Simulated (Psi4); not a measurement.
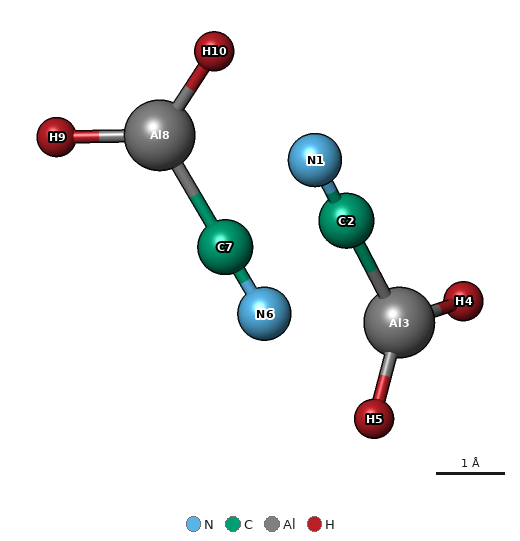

*The structure (ball-and-stick view, seen at a tilt; atoms are numbered from 1 in the order of the input). Sticks mark near contacts.*

**Run report: C2H4Al2N2, interaction calculation (part 1 of 2)**

C2H4Al2N2, SMILES N#[C][AlH2].N#[C][AlH2], computed with B3LYP/cc-pVDZ, RKS (Psi4 1.11).

The input (input.in):
```
memory 1.6 GB

molecule geom {
  0 1
  N      1.372320    -1.331260     1.402480
  C      0.704220    -0.683260     0.720080
  Al    -0.417180     0.404740    -0.426320
  H     -1.639680    -0.308160    -1.111920
  H     -0.019680     1.917940    -0.584320
  --
  0 1
  N      0.764370    -0.801100    -3.361300
  C      1.429040    -1.694970    -3.059400
  Al     2.544760    -3.196340    -2.552880
  H      3.911350    -3.357530    -3.313940
  H      1.999020    -4.139810    -1.419390
  units angstrom
  symmetry c1
  no_reorient
  no_com
}

set basis cc-pVDZ
set reference rks

e, wfn = energy('b3lyp', bsse_type=['cp', 'nocp'], return_wfn=True)
```

Run on 1 thread of Intel Xeon (Emerald Rapids), 144 GiB of memory available, shared host.

Run as:
```bash
psi4 input.in input.out -n 1
```

Log:
```
Psi4 1.11 release

  //>>>>>>>>>>>>>>>>>>>>>>>>>>>>>>>>>>>//
  //   ManyBody Setup: N-Body Levels 2 //
  //<<<<<<<<<<<<<<<<<<<<<<<<<<<<<<<<<<<//

    Model chemistry "(auto)" (§A):          5
        Number of 1-body computations:      4 (nocp: 2, cp: 2, vmfc_compute: 0)
        Number of 2-body computations:      1 (nocp: 1, cp: 1, vmfc_compute: 0)

    -----------------------------------------------------------------------
                               Psi4 1.11 release

    h
    h
    h

    -----------------------------------------------------------------------

    Memory:     1.5 GiB
    Threads:    1
                ecpint, einsums, f̶o̶r̶t̶e̶, gauxc, gcp, g̶d̶m̶a̶, geometric, g̶p̶u̶_̶d̶f̶c̶c̶,
                i̶n̶t̶e̶g̶r̶a̶t̶o̶r̶x̶x̶, i̶p̶i̶, libefp, m̶d̶i̶, m̶p̶2̶d̶, m̶r̶c̶c̶, ooo,
                o̶p̶e̶n̶f̶e̶r̶m̶i̶o̶n̶p̶s̶i̶4̶, pcmsolver, p̶s̶i̶4̶f̶o̶c̶k̶c̶i̶, p̶s̶i̶x̶a̶s̶,
                p̶y̶e̶i̶n̶s̶u̶m̶s̶, r̶e̶s̶p̶, s̶i̶m̶i̶n̶t̶, s̶n̶s̶m̶p̶2̶,
                v̶2̶r̶d̶m̶_̶c̶a̶s̶s̶c̶f̶

   => Loading Basis Set <=

    Name: CC-PVDZ
    Role: ORBITAL
    Keyword: BASIS

         ---------------------------------------------------------
                                   SCF
                              RKS Reference
                        1 Threads,   1525 MiB Core
         ---------------------------------------------------------

  ==> Geometry <==

    Molecular point group: c1
    Full point group: C1

    Geometry (in Bohr), charge = 0, multiplicity = 1:

       Center              X                  Y                   Z               Mass
    ------------   -----------------  -----------------  -----------------  -----------------
         N            2.593308956488    -2.515716801777     2.650303096432    14.003074004430
         C            1.330782932070    -1.291174272480     1.360753988420    12.000000000000
         AL          -0.788355945019     0.764847752018    -0.805628041805    26.981538530000
         H           -3.098546133391    -0.582338002821    -2.101224273419     1.007825032230
         H           -0.037189810149     3.624381325061    -1.104204769627     1.007825032230

  Running in c1 symmetry.

  Rotational constants: A =      4.25710  B =      0.14701  C =      0.14210 [cm^-1]
  Rotational constants: A = 127624.57102  B =   4407.24263  C =   4260.12824 [MHz]
  Nuclear repulsion =   69.014155576227722

  Charge       = 0
  Multiplicity = 1
  Electrons    = 28
  Nalpha       = 14
  Nbeta        = 14

  ==> Algorithm <==

  SCF Algorithm Type is DF.
  DIIS enabled.
  MOM disabled.
  Fractional occupation disabled.
  Guess Type is SAD.
  Energy threshold   = 1.00e-06
  Density threshold  = 1.00e-06
  Integral threshold = 1.00e-12

  ==> Primary Basis <==

  Basis Set: CC-PVDZ
    Blend: CC-PVDZ
    Number of shells: 26
    Number of basis functions: 56
    Number of Cartesian functions: 59
    Spherical Harmonics?: true
    Max angular momentum: 2

  ==> DFT Potential <==

   => LibXC <=

    Version 7.1.2

   => Composite Functional: B3LYP <=

    B3LYP Hyb-GGA Exchange-Correlation Functional

    Deriv               =              1
    GGA                 =           TRUE
    Meta                =          FALSE

    Exchange Hybrid     =           TRUE
    MP2 Hybrid          =          FALSE

   => Exchange Functionals <=

    0.0800   Slater exchange
    0.7200         Becke 88

   => Exact (HF) Exchange <=

    0.2000               HF

   => Correlation Functionals <=

    0.1900   Vosko, Wilk & Nusair (VWN5_RPA)
    0.8100   Lee, Yang & Parr

   => LibXC Density Thresholds  <==

    XC_HYB_GGA_XC_B3LYP:  1.00E-15

   => Molecular Quadrature <=

    Radial Scheme          =       TREUTLER
    Pruning Scheme         =           NONE
    Nuclear Scheme         =       TREUTLER

    Blocking Scheme        =         OCTREE
    BS radius alpha        =              1
    Pruning alpha          =              1
    Radial Points          =             75
    Spherical Points       =            302
    Total Points           =         109391
    Total Blocks           =            877
    Max Points             =            256
    Max Functions          =             56
    Weights Tolerance      =       1.00E-15

   => Loading Basis Set <=

    Name: (CC-PVDZ AUX)
    Role: JKFIT
    Keyword: DF_BASIS_SCF

  ==> Integral Setup <==

  DFHelper Memory: AOs need 0.008 GiB; user supplied 0.961 GiB.
  SCF_SUBTYPE=INCORE selected. In-core MEM_DF algorithm will be used.
  Using in-core AOs.

  ==> MemDFJK: Density-Fitted J/K Matrices <==

    J tasked:                   Yes
    K tasked:                   Yes
    wK tasked:                   No
    Memory [MiB]:               984
    Algorithm:                 Core
    Schwarz Cutoff:           1E-12
    Mask sparsity (%):       0.0000
    Fitting Condition:        1E-10

   => Auxiliary Basis Set <=

  Basis Set: (CC-PVDZ AUX)
    Blend: CC-PVDZ-JKFIT
    Number of shells: 102
    Number of basis functions: 298
    Number of Cartesian functions: 342
    Spherical Harmonics?: true
    Max angular momentum: 3

  Cached 100.0% of DFT collocation blocks in 0.156 [GiB].

  Minimum eigenvalue in the overlap matrix is 5.8109071868E-03.
  Reciprocal condition number of the overlap matrix is 1.5813076925E-03.
    Using symmetric orthogonalization.

  ==> Pre-Iterations <==

  SCF Guess: Superposition of Atomic Densities via on-the-fly atomic UHF (no occupation information).

   -------------------------
    Irrep   Nso     Nmo
   -------------------------
     A         56      56
   -------------------------
    Total      56      56
   -------------------------

  ==> Iterations <==

                           Total Energy        Delta E     RMS |[F,P]|

   @DF-RKS iter SAD:  -335.71811490832147   -3.35718e+02   0.00000e+00
   @DF-RKS iter   1:  -336.36808720169290   -6.49972e-01   7.93374e-03 ADIIS/DIIS
   @DF-RKS iter   2:  -336.27214993623539    9.59373e-02   1.10511e-02 ADIIS/DIIS
   @DF-RKS iter   3:  -336.45861067796443   -1.86461e-01   4.49713e-03 ADIIS/DIIS
   @DF-RKS iter   4:  -336.48785550744168   -2.92448e-02   9.44976e-04 ADIIS/DIIS
   @DF-RKS iter   5:  -336.48923077935052   -1.37527e-03   6.80848e-05 DIIS
   @DF-RKS iter   6:  -336.48924257709666   -1.17977e-05   1.39810e-05 DIIS
   @DF-RKS iter   7:  -336.48924288733366   -3.10237e-07   4.82810e-07 DIIS
  Energy and wave function converged.

  ==> Post-Iterations <==

   Electrons on quadrature grid:
      Ntotal   =   28.0000081098 ; deviation = 8.110e-06

    Orbital Energies [Eh]
    ---------------------

    Doubly Occupied:

       1A    -56.099413     2A    -14.339144     3A    -10.200304
       4A     -4.184172     5A     -2.742067     6A     -2.735137
       7A     -2.733080     8A     -0.906383     9A     -0.515820
      10A     -0.401575    11A     -0.356693    12A     -0.349733
      13A     -0.349649    14A     -0.326779

    Virtual:

      15A     -0.099181    16A     -0.002698    17A      0.020455
      18A      0.030522    19A      0.042227    20A      0.114975
      21A      0.118980    22A      0.189512    23A      0.204931
      24A      0.223427    25A      0.223859    26A      0.334980
      27A      0.359047    28A      0.383396    29A      0.436364
      30A      0.480800    31A      0.556944    32A      0.585448
      33A      0.650131    34A      0.709513    35A      0.769408
      36A      0.805031    37A      0.842000    38A      0.845954
      39A      1.075183    40A      1.116086    41A      1.131712
      42A      1.252270    43A      1.332388    44A      1.378524
      45A      1.461198    46A      1.517668    47A      1.551135
      48A      1.574210    49A      1.772463    50A      1.878464
      51A      1.893466    52A      1.907251    53A      2.356576
      54A      2.400120    55A      2.419957    56A      2.837895

    Final Occupation by Irrep:
              A
    DOCC [    14 ]
    NA   [    14 ]
    NB   [    14 ]

  @DF-RKS Final Energy:  -336.48924288733366

   => Energetics <=

    Nuclear Repulsion Energy =             69.0141555762277221
    One-Electron Energy =                -600.2198213643966938
    Two-Electron Energy =                 220.2864412071226639
    DFT Exchange-Correlation Energy =     -25.5700183062873130
    Empirical Dispersion Energy =           0.0000000000000000
    VV10 Nonlocal Energy =                  0.0000000000000000
    Total Energy =                       -336.4892428873336030

Computation Completed

Properties will be evaluated at   0.000000,   0.000000,   0.000000 [a0]

Properties computed using the SCF density matrix

 Multipole Moments:

 ------------------------------------------------------------------------------------
     Multipole            Electronic (a.u.)      Nuclear  (a.u.)        Total (a.u.)
 ------------------------------------------------------------------------------------

 L = 1.  Multiply by 2.5417464519 to convert [e a0] to [Debye]
 Dipole X            :        -13.4693493           12.7534971           -0.7158523
 Dipole Y            :         13.0665438          -12.3719991            0.6945447
 Dipole Z            :        -13.7694661           13.0380520           -0.7314141
 Magnitude           :                                                    1.2368522

 ------------------------------------------------------------------------------------

	total time  =          3 seconds =       0.05 minutes

    Psi4 run time: 0:00:03.03

    -----------------------------------------------------------------------
                               Psi4 1.11 release

    h
    h
    h

    -----------------------------------------------------------------------

    Memory:     1.5 GiB
    Threads:    1
                ecpint, einsums, f̶o̶r̶t̶e̶, gauxc, gcp, g̶d̶m̶a̶, geometric, g̶p̶u̶_̶d̶f̶c̶c̶,
                i̶n̶t̶e̶g̶r̶a̶t̶o̶r̶x̶x̶, i̶p̶i̶, libefp, m̶d̶i̶, m̶p̶2̶d̶, m̶r̶c̶c̶, ooo,
                o̶p̶e̶n̶f̶e̶r̶m̶i̶o̶n̶p̶s̶i̶4̶, pcmsolver, p̶s̶i̶4̶f̶o̶c̶k̶c̶i̶, p̶s̶i̶x̶a̶s̶,
                p̶y̶e̶i̶n̶s̶u̶m̶s̶, r̶e̶s̶p̶, s̶i̶m̶i̶n̶t̶, s̶n̶s̶m̶p̶2̶,
                v̶2̶r̶d̶m̶_̶c̶a̶s̶s̶c̶f̶

  ==> Geometry <==

    Molecular point group: c1
    Full point group: C1

    Geometry (in Bohr), charge = 0, multiplicity = 1:

       Center              X                  Y                   Z               Mass
    ------------   -----------------  -----------------  -----------------  -----------------
         N            1.444449958516    -1.513859599104    -6.351936425501    14.003074004430
         C            2.700494222324    -3.203029090867    -5.781428108226    12.000000000000
         AL           4.808899455020    -6.040207203846    -4.824244031159    26.981538530000
         H            7.391380280809    -6.344812158008    -6.262438996200     1.007825032230
         H            3.777600319313    -7.823107111432    -2.682258365214     1.007825032230

  Running in c1 symmetry.

  Rotational constants: A =      0.22061  B =      0.01757  C =      0.01633 [cm^-1]
  Rotational constants: A =   6613.79338  B =    526.69858  C =    489.59436 [MHz]
  Nuclear repulsion =   69.014171172700415

  Charge       = 0
  Multiplicity = 1
  Electrons    = 28
  Nalpha       = 14
  Nbeta        = 14

   => Molecular Quadrature <=

    Radial Scheme          =       TREUTLER
    Pruning Scheme         =           NONE
    Nuclear Scheme         =       TREUTLER

    Blocking Scheme        =         OCTREE
    BS radius alpha        =              1
    Pruning alpha          =              1
    Radial Points          =             75
    Spherical Points       =            302
    Total Points           =         109391
    Total Blocks           =            884
    Max Points             =            256
    Max Functions          =             56
    Weights Tolerance      =       1.00E-15

   => Auxiliary Basis Set <=

  Basis Set: (CC-PVDZ AUX)
    Blend: CC-PVDZ-JKFIT
    Number of shells: 102
    Number of basis functions: 298
    Number of Cartesian functions: 342
    Spherical Harmonics?: true
    Max angular momentum: 3

  Cached 100.0% of DFT collocation blocks in 0.156 [GiB].

  Minimum eigenvalue in the overlap matrix is 5.8109079032E-03.
  Reciprocal condition number of the overlap matrix is 1.5813075156E-03.
    Using symmetric orthogonalization.

  ==> Iterations <==

                           Total Energy        Delta E     RMS |[F,P]|

   @DF-RKS iter SAD:  -335.71811456635055   -3.35718e+02   0.00000e+00
   @DF-RKS iter   1:  -336.36808773800027   -6.49973e-01   7.93372e-03 ADIIS/DIIS
   @DF-RKS iter   2:  -336.27215264329737    9.59351e-02   1.10510e-02 ADIIS/DIIS
   @DF-RKS iter   3:  -336.45861058529732   -1.86458e-01   4.49714e-03 ADIIS/DIIS
   @DF-RKS iter   4:  -336.48785555383779   -2.92450e-02   9.44971e-04 ADIIS/DIIS
   @DF-RKS iter   5:  -336.48923081149587   -1.37526e-03   6.80843e-05 DIIS
   @DF-RKS iter   6:  -336.48924260907540   -1.17976e-05   1.39809e-05 DIIS
   @DF-RKS iter   7:  -336.48924291930808   -3.10233e-07   4.82805e-07 DIIS
  Energy and wave function converged.

  ==> Post-Iterations <==

   Electrons on quadrature grid:
      Ntotal   =   28.0000081097 ; deviation = 8.110e-06

    Final Occupation by Irrep:
              A
    DOCC [    14 ]
    NA   [    14 ]
    NB   [    14 ]

  @DF-RKS Final Energy:  -336.48924291930808

   => Energetics <=

    Nuclear Repulsion Energy =             69.0141711727004150
    One-Electron Energy =                -600.2198515104992111
    Two-Electron Energy =                 220.2864551096985224
    DFT Exchange-Correlation Energy =     -25.5700176912078270
    Empirical Dispersion Energy =           0.0000000000000000
    VV10 Nonlocal Energy =                  0.0000000000000000
    Total Energy =                       -336.4892429193080829

Computation Completed

Properties will be evaluated at   0.000000,   0.000000,   0.000000 [a0]

Properties computed using the SCF density matrix

 Multipole Moments:

 ------------------------------------------------------------------------------------
     Multipole            Electronic (a.u.)      Nuclear  (a.u.)        Total (a.u.)
 ------------------------------------------------------------------------------------

 L = 1.  Multiply by 2.5417464519 to convert [e a0] to [Debye]
 Dipole X            :        -99.2866056           99.9987886            0.7121830
 Dipole Y            :        121.5477333         -122.5058047           -0.9580714
 Dipole Z            :        151.1355426         -150.8119934            0.3235492
 Magnitude           :                                                    1.2368466

 ------------------------------------------------------------------------------------

	total time  =          2 seconds =       0.03 minutes

    Psi4 run time: 0:00:02.08

    -----------------------------------------------------------------------
                               Psi4 1.11 release

    h
    h
    h

    -----------------------------------------------------------------------
```

Timing: the Psi4 run behind this (10 atoms in its input) took 31 s (wall time) on one thread of Intel Xeon Platinum 8559C (Emerald Rapids). The machine was shared with other jobs, which can slow a run.
